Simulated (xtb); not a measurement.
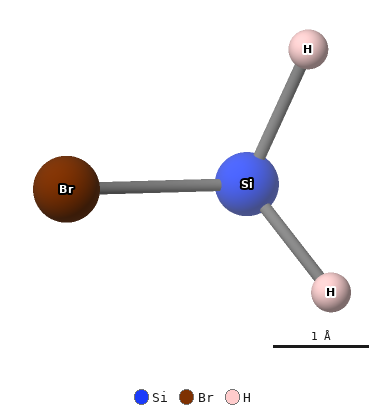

**Figure 1.** The structure as given in the input (ball-and-stick view, seen at a tilt). Bond lengths as drawn: Br–Si 2.13 Å and H–Si 1.54 to 1.63 Å.

Run report: SiH2Br, calculation of the molecule and its ions

The run: calculation of the molecule and its ions of SiH2Br, multiplicity 2, SMILES [SiH2]Br. Method and program: GFN2-xTB, GBSA solvent acetone (xtb 6.7.1).

Input (mol.json):
```
{
 "schema_name": "qcschema_molecule",
 "schema_version": 2,
 "symbols": [
  "Si",
  "Br",
  "H",
  "H"
 ],
 "geometry": [
  -0.02812101,
  -0.49895762,
  -0.86230282,
  3.07003016,
  -0.5239398,
  1.69817215,
  -2.46797665,
  -1.16153339,
  0.89898051,
  -0.38771511,
  2.17131421,
  -1.9553223
 ],
 "molecular_charge": 0,
 "molecular_multiplicity": 2
}
```

File detailed.inp:
```
$gbsa
   gbsagrid=vtight
$end
```

Run as:
```bash
xtb mol.json --gfn 2 -I detailed.inp --gbsa acetone --vomega > xtb.out 2> xtb.err
```

What the program printed:
```
* xtb version 6.7.1
   ID    Z sym.   atoms
    1   14 Si     1
    2   35 Br     2
    3    1 H      3, 4

           -------------------------------------------------
          |                Calculation Setup                |
           -------------------------------------------------

          program call               : xtb mol.json --gfn 2 -I detailed.inp --gbsa acetone --vomega
          coordinate file            : mol.json
          omp threads                :                     1

########################################################################
[WARNING] Please study the warnings concerning your input carefully
-1- readin_getIntValue: could not parse 'vtight'
########################################################################

           -------------------------------------------------
          |                 G F N 2 - x T B                 |
           -------------------------------------------------

      * Hamiltonian:
        H0-scaling (s, p, d)           1.850000    2.230000    2.230000
        zeta-weighting                 0.500000
      * Dispersion:
        s8                             2.700000
        a1                             0.520000
        a2                             5.000000
        s9                             5.000000
      * Repulsion:
        kExp                           1.500000    1.000000
        rExp                           1.000000
      * Coulomb:
        alpha                          2.000000
        third order                    shell-resolved
        anisotropic                    true
        a3                             3.000000
        a5                             4.000000
        cn-shift                       1.200000
        cn-exp                         4.000000
        max-rad                        5.000000

      * Solvation model:               GBSA
        Solvent                        acetone
        Parameter file                 internal GFN2-xTB/GBSA
        Dielectric constant                2.0700E+01
        Reference state                gsolv [1 M gas/solution]
        Free energy shift                  4.0156E-03 Eh       2.5198E+00 kcal/mol
        Temperature                        2.9815E+02 K
        Density                            7.9000E-01 kg/L
        Solvent mass                       5.8080E+01 g/mol
        Interaction kernel             Still
        Born radius scaling (c1)           1.6568E+00
        Born radii integrator          GBOBC
        Born offset                        0.0000E+00 a0       0.0000E+00 AA
        H-bond correction              true
        Ion screening                  false
        Surface tension                    1.0000E-05 Eh       1.5569E+01 dyn/cm
        Grid points                               230 per atom

          ...................................................
          :                      SETUP                      :
          :.................................................:
          :  # basis functions                  22          :
          :  # atomic orbitals                  20          :
          :  # shells                            8          :
          :  # electrons                        13          :
          :  max. iterations                   250          :
          :  Hamiltonian                  GFN2-xTB          :
          :  restarted?                      false          :
          :  GBSA solvation                   true          :
          :  PC potential                    false          :
          :  electronic temp.          300.0000000     K    :
          :  accuracy                    1.0000000          :
          :  -> integral cutoff          0.2500000E+02      :
          :  -> integral neglect         0.1000000E-07      :
          :  -> SCF convergence          0.1000000E-05 Eh   :
          :  -> wf. convergence          0.1000000E-03 e    :
          :  Broyden damping             0.4000000          :
          :  net charge                          0          :
          :  unpaired electrons                  0          :
          ...................................................

 iter      E             dE          RMSdq      gap      omega  full diag
   1     -6.8042573 -0.680426E+01  0.736E+00    3.09       0.0  T
   2     -6.8256601 -0.214028E-01  0.298E+00    2.98       1.0  T
   3     -6.8272720 -0.161196E-02  0.214E+00    3.06       1.0  T
   4     -6.8285248 -0.125282E-02  0.115E+00    3.10       1.0  T
   5     -6.8279551  0.569718E-03  0.104E+00    3.08       1.0  T
   6     -6.8292912 -0.133605E-02  0.686E-01    3.07       1.0  T
   7     -6.8299338 -0.642594E-03  0.383E-01    3.11       1.0  T
   8     -6.8299710 -0.372230E-04  0.123E-01    3.12       1.0  T
   9     -6.8299863 -0.153219E-04  0.255E-02    3.13       2.0  T
  10     -6.8299867 -0.427946E-06  0.716E-03    3.13       7.0  T
  11     -6.8299868 -0.350327E-07  0.368E-03    3.13      13.6  T
  12     -6.8299868 -0.349041E-08  0.150E-03    3.13      33.3  T
  13     -6.8299868 -0.821800E-09  0.567E-04    3.13      88.2  T
  14     -6.8299868 -0.199219E-09  0.279E-04    3.13     179.2  T

   *** convergence criteria satisfied after 14 iterations ***

         #    Occupation            Energy/Eh            Energy/eV
      -------------------------------------------------------------
         1        2.0000           -0.8593664             -23.3845
         2        2.0000           -0.6737976             -18.3350
         3        2.0000           -0.4632135             -12.6047
         4        2.0000           -0.4577215             -12.4552
         5        2.0000           -0.4432663             -12.0619
         6        2.0000           -0.4318994             -11.7526
         7        1.0000           -0.3270575              -8.8997 (HOMO)
         8                         -0.2120745              -5.7708 (LUMO)
         9                         -0.1986660              -5.4060
        10                         -0.1571702              -4.2768
        11                         -0.0830382              -2.2596
        12                         -0.0745041              -2.0274
       ...                                ...                  ...
        20                          1.3123213              35.7101
      -------------------------------------------------------------
                  HL-Gap            0.1149830 Eh            3.1288 eV
             Fermi-level           -0.3245222 Eh           -8.8307 eV

 SCC (total)                   0 d,  0 h,  0 min,  0.002 sec
 SCC setup                      ...        0 min,  0.000 sec (  5.541%)
 Dispersion                     ...        0 min,  0.000 sec (  0.852%)
 classical contributions        ...        0 min,  0.000 sec (  0.362%)
 integral evaluation            ...        0 min,  0.000 sec ( 17.361%)
 iterations                     ...        0 min,  0.001 sec ( 55.073%)
 molecular gradient             ...        0 min,  0.000 sec ( 18.768%)
 printout                       ...        0 min,  0.000 sec (  1.717%)

         :::::::::::::::::::::::::::::::::::::::::::::::::::::
         ::                     SUMMARY                     ::
         :::::::::::::::::::::::::::::::::::::::::::::::::::::
         :: total energy              -6.807947241448 Eh    ::
         :: total w/o Gsasa/hb        -6.805047429501 Eh    ::
         :: gradient norm              0.080728646208 Eh/a0 ::
         :: HOMO-LUMO gap              3.128847867686 eV    ::
         ::.................................................::
         :: SCC energy                -6.829986698233 Eh    ::
         :: -> isotropic ES            0.012704637834 Eh    ::
         :: -> anisotropic ES         -0.002825651813 Eh    ::
         :: -> anisotropic XC         -0.009141470708 Eh    ::
         :: -> dispersion             -0.002298927968 Eh    ::
         :: -> Gsolv                  -0.003581421670 Eh    ::
         ::    -> Gelec               -0.000681609722 Eh    ::
         ::    -> Gsasa               -0.005814349426 Eh    ::
         ::    -> Ghb                 -0.001101013526 Eh    ::
         ::    -> Gshift               0.004015551005 Eh    ::
         :: repulsion energy           0.022039456785 Eh    ::
         :: add. restraining           0.000000000000 Eh    ::
         :: total charge               0.000000000000 e     ::
         :::::::::::::::::::::::::::::::::::::::::::::::::::::

           -------------------------------------------------
          |        vertical delta SCC IP calculation        |
           -------------------------------------------------

 iter      E             dE          RMSdq      gap      omega  full diag
   1     -6.3906307 -0.639063E+01  0.902E+00    2.85       0.0  T
   2     -6.4101094 -0.194787E-01  0.965E+00    1.52       1.0  T
   3     -6.4601878 -0.500784E-01  0.684E+00    2.12       1.0  T
   4     -6.4632428 -0.305499E-02  0.172E+00    2.44       1.0  T
   5     -6.4629409  0.301910E-03  0.151E+00    2.58       1.0  T
   6     -6.4640606 -0.111974E-02  0.928E-01    2.56       1.0  T
   7     -6.4645448 -0.484209E-03  0.345E-01    2.48       1.0  T
   8     -6.4646493 -0.104486E-03  0.218E-01    2.45       1.0  T
   9     -6.4646822 -0.328640E-04  0.839E-02    2.45       1.0  T
  10     -6.4646970 -0.148619E-04  0.512E-02    2.46       1.0  T
  11     -6.4646973 -0.284257E-06  0.283E-02    2.46       1.8  T
  12     -6.4646976 -0.290535E-06  0.959E-03    2.46       5.2  T
  13     -6.4646977 -0.403599E-07  0.653E-03    2.46       7.7  T
  14     -6.4646977 -0.279535E-07  0.173E-03    2.46      28.9  T
  15     -6.4646977 -0.643348E-09  0.369E-04    2.46     135.5  T
  16     -6.4646977 -0.447207E-10  0.104E-04    2.46     482.7  T
     SCC iter.                  ...        0 min,  0.001 sec
     gradient                   ...        0 min,  0.000 sec
------------------------------------------------------------------------
empirical IP shift (eV):    4.8455
delta SCC IP (eV):    5.0945
------------------------------------------------------------------------
           -------------------------------------------------
          |        vertical delta SCC EA calculation        |
           -------------------------------------------------

 iter      E             dE          RMSdq      gap      omega  full diag
   1     -6.9160020 -0.691600E+01  0.174E+01    2.59       0.0  T
   2     -7.0843119 -0.168310E+00  0.179E+01    3.01       1.0  T
   3     -7.1032524 -0.189405E-01  0.146E+01    3.09       1.0  T
   4     -7.1207946 -0.175422E-01  0.473E+00    3.61       1.0  T
   5     -7.1220855 -0.129085E-02  0.292E+00    3.64       1.0  T
   6     -7.1251760 -0.309048E-02  0.137E+00    3.80       1.0  T
   7     -7.1270036 -0.182768E-02  0.729E-01    3.88       1.0  T
   8     -7.1275352 -0.531570E-03  0.396E-01    3.90       1.0  T
   9     -7.1276905 -0.155268E-03  0.235E-01    3.94       1.0  T
  10     -7.1277182 -0.276990E-04  0.100E-01    3.95       1.0  T
  11     -7.1277207 -0.247953E-05  0.499E-02    3.95       1.0  T
  12     -7.1277209 -0.228149E-06  0.212E-02    3.95       2.4  T
  13     -7.1277210 -0.114043E-06  0.888E-03    3.95       5.6  T
  14     -7.1277210 -0.306681E-08  0.263E-03    3.95      19.0  T
  15     -7.1277210 -0.713584E-08  0.157E-03    3.95      31.8  T
  16     -7.1277210 -0.422863E-09  0.708E-04    3.95      70.6  T
  17     -7.1277210 -0.144902E-09  0.458E-04    3.95     109.2  T
     SCC iter.                  ...        0 min,  0.001 sec
     gradient                   ...        0 min,  0.000 sec
------------------------------------------------------------------------
empirical EA shift (eV):    4.8455
delta SCC EA (eV):    3.2563
------------------------------------------------------------------------

------------------------------------------------------------------------
Calculation of global electrophilicity index (IP+EA)²/(8·(IP-EA))
Global electrophilicity index (eV):    4.7419
------------------------------------------------------------------------
           -------------------------------------------------
          |                Property Printout                |
           -------------------------------------------------

    * Orbital Energies and Occupations

         #    Occupation            Energy/Eh            Energy/eV
      -------------------------------------------------------------
         1        2.0000           -0.8213163             -22.3492
         2        2.0000           -0.6103561             -16.6086
         3        2.0000           -0.4413033             -12.0085
         4        2.0000           -0.4147970             -11.2872
         5        2.0000           -0.3972323             -10.8092
         6        2.0000           -0.3921844             -10.6719
         7        2.0000           -0.2753897              -7.4937 (HOMO)
         8                         -0.1302824              -3.5452 (LUMO)
         9                         -0.1219375              -3.3181
        10                         -0.0882461              -2.4013
        11                          0.0034693               0.0944
        12                          0.0153951               0.4189
        13                          0.0325875               0.8868
        14                          0.0713516               1.9416
        15                          0.0715700               1.9475
        16                          0.1499721               4.0809
        17                          0.1544863               4.2038
        18                          0.3813182              10.3762
       ...                                ...                  ...
        20                          1.3761901              37.4480
      -------------------------------------------------------------
                  HL-Gap            0.1451073 Eh            3.9486 eV
             Fermi-level           -0.2028361 Eh           -5.5195 eV

     #   Z          covCN         q      C6AA      α(0)
     1  14 Si       2.522     0.314   183.954    29.728
     2  35 Br       0.831    -0.326   193.989    22.456
     3   1 H        0.804    -0.570   225.841    23.607
     4   1 H        0.887    -0.418    59.021    12.024

 Mol. C6AA /au·bohr⁶  :       2480.567526
 Mol. C8AA /au·bohr⁸  :      90977.479775
 Mol. α(0) /au        :         87.815116

Wiberg/Mayer (AO) data.
largest (>0.10) Wiberg bond orders for each atom

 ---------------------------------------------------------------------------
     #   Z sym  total        # sym  WBO       # sym  WBO       # sym  WBO
 ---------------------------------------------------------------------------
     1  14 Si   2.562 --     2 Br   1.169     4 H    0.769     3 H    0.624
     2  35 Br   1.217 --     1 Si   1.169
     3   1 H    0.675 --     1 Si   0.624
     4   1 H    0.825 --     1 Si   0.769
 ---------------------------------------------------------------------------

Topologies differ in total number of bonds
Writing topology from bond orders to xtbtopo.mol

molecular dipole:
                 x           y           z       tot (Debye)
 q only:        0.557      -0.232      -0.520
   full:       -1.695       0.932      -0.680       5.211
molecular quadrupole (traceless):
                xx          xy          yy          xz          yz          zz
 q only:       -3.851      -1.128       1.937      -1.120       4.193       1.914
  q+dip:      -10.810       1.513       8.296      -9.234       2.859       2.515
   full:       -9.239       1.682       7.574      -9.210       1.152       1.665

           -------------------------------------------------
          | TOTAL ENERGY               -7.105681461394 Eh   |
          | GRADIENT NORM               0.080611947746 Eh/α |
          | HOMO-LUMO GAP               3.948570953273 eV   |
           -------------------------------------------------

------------------------------------------------------------------------
------------------------------------------------------------------------
 total:
 *  cpu-time:     0 d,  0 h,  0 min,  0.011 sec
 * ratio c/w:     0.931 speedup
 SCF:
 *  cpu-time:     0 d,  0 h,  0 min,  0.005 sec
 * ratio c/w:     1.000 speedup
```

Standard error:
```
normal termination of xtb
```

Results in brief:

| quantity | value |
| --- | --- |
| outcome | converged |
| electrons treated | 13 |
| total energy | −6.807947 hartree |
| dispersion energy | −0.002299 hartree |
| solvation energy | −0.003581 hartree |
| basis functions | 22 |
| hardware | 1 thread of Intel Xeon (Granite Rapids), 64 GiB of memory available, shared host |
| peak memory | 0.068 GiB |

Remarks:

Settings chosen away from the usual ones: method = gfn2-xtb; task = vomega; x = {"surface_grid": "vtight"}; geo = {"prev": 1, "rattle": 0.1}; partner = rattled; sm = GBSA; solvent = acetone. Notes on the run: -1- readin_getIntValue: could not parse 'vtight'.
